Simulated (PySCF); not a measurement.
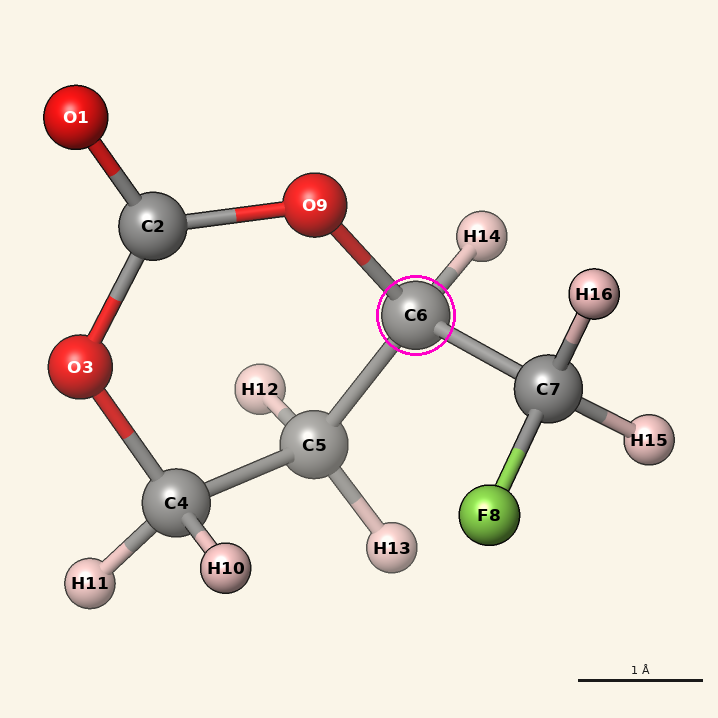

Orthographic view. Atoms fade into the background with distance from the viewer. Geometry: an end point of a reaction path computed with GFN2-xTB.

> Name the neighbours of the circled atom.

The circled atom is C6; it is bonded to C5, C7, O9, H14.

> Which atom is farthest from the viewer?

H12, 2.0 Å behind the mean position.

> Of C7 and H16, which is nearer the viewer?

H16; the bond to C7 points away from the viewer, so it looks shorter than its 1.09 Å.

> What is the shortest path along bonds from the circled atom to H11?

C6–C5–C4–H11, 3 bonds; through space the two are 3.44 Å apart.

Run time: the PBE0/pcSseg-1 NMR shielding run behind this (16 atoms in its input) needed 35 s (wall time) on one thread of Arm Neoverse V1, with a peak memory of 1 GiB. The host was shared, so the time is rough.
